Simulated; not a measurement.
CH₅Si···HF···Br

Input

```
crystal:
  periodic: [false, false, false]
  atoms:
    - {symbol: Si, position_ang: [-0.660426, 0.123829, -0.342176]}
    - {symbol: F, position_ang: [-0.291976, -1.796243, -0.636394]}
    - {symbol: H, position_ang: [-1.061648, 1.211305, -1.262148]}
    - {symbol: H, position_ang: [-1.957388, -0.437716, 0.120624]}
    - {symbol: C, position_ang: [0.377395, 0.593482, 1.116508]}
    - {symbol: H, position_ang: [0.500196, -1.595868, -1.258361]}
    - {symbol: Br, position_ang: [1.359628, -0.145776, -2.008621]}
    - {symbol: H, position_ang: [1.176251, 1.278921, 0.836704]}
    - {symbol: H, position_ang: [0.823025, -0.295839, 1.566966]}
    - {symbol: H, position_ang: [-0.265057, 1.064005, 1.866898]}
basis:
  gaussian: {orbitals: def2-TZVPP}
hamiltonian: {xc: pbe0, dispersion: d4}
output: {orbitals: {seedname: orbitals}}
```

Command:

```sh
dft run in.yaml --threads 8 --pin off --events-out ev --progress --plain --max-ram 19148MiB
```

A transition-state structure; geometry: PBE0-D4/def2-TZVP.

Computed with an electronic-structure code, RKS PBE0-D4/def2-TZVPP.

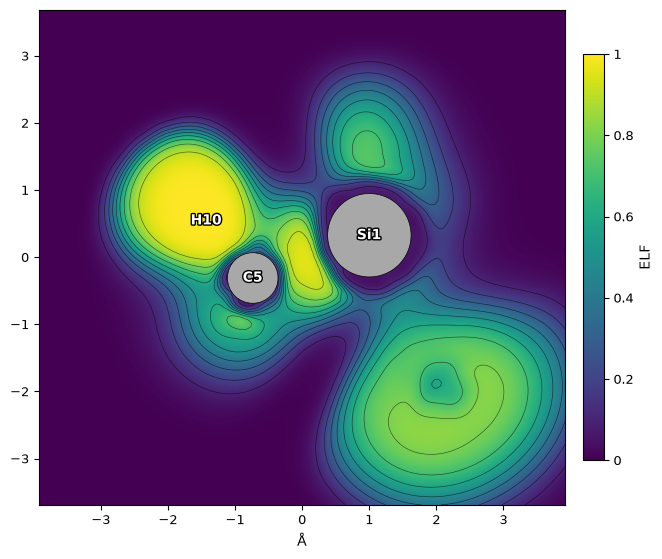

Figure 1. Electron localisation function on the plane of atoms Si1, C5 and H10. Grey discs cover the atomic cores.

What do the fields say about this system?

Answer. The plane passes through Si, C and H nuclei.
C–Si (1.85 Å): the ELF peaks at about 0.95 between the atoms (a shared electron pair).
C–H (1.09 Å): the ELF climbs to about 1 towards the hydrogen, as it does in any bond to H (an ordinary covalent bond to hydrogen).

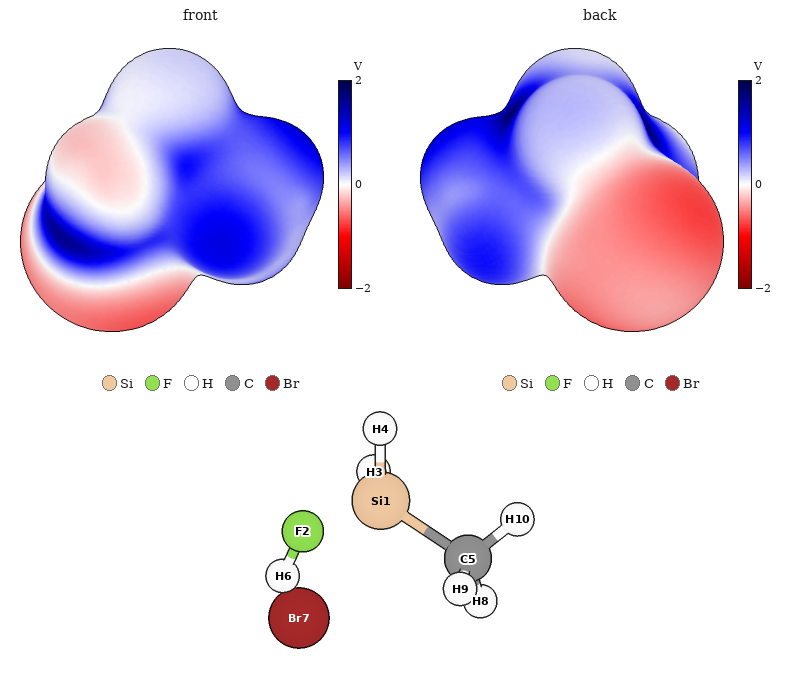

Figure 2. The molecular electrostatic potential painted on the density surface at 0.002 e/bohr³, seen from the front and from behind; red is negative and blue positive. The bare structure is drawn below in the same view.

Describe the electrostatic potential map.

Answer. The most negative region (about −0.7 V) lies over Br7, the most positive (about +1.7 V) over Si1.

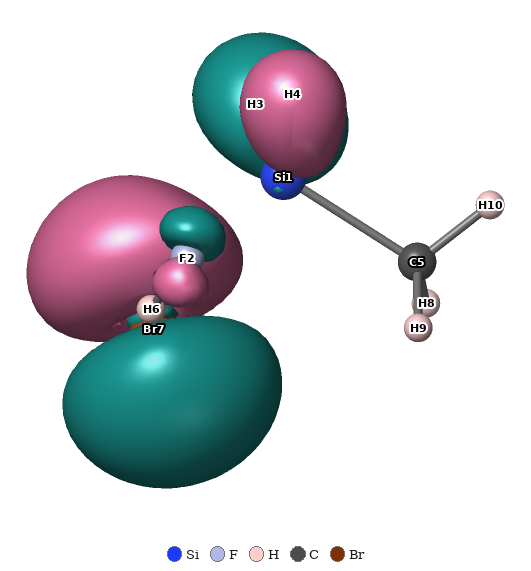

Figure 3. One frontier orbital at ±0.1 Å⁻³ᐟ² (teal and pink are the two phases), seen at an oblique angle.

Which orbital is it: HOMO or LUMO?

Answer. The HOMO, at −7.98 eV. Its weight (Hirshfeld) is mainly on Br7 (about 75 %), Si1 (about 10 %) and H3 (about 5 %); largely a lone pair of Br7.

The PBE0-D4/def2-TZVPP run behind this (10 atoms in its input) needed 1.8 s of wall time on 8 threads of Arm Neoverse V1. The host was shared, so the time is rough. The program was a development build.
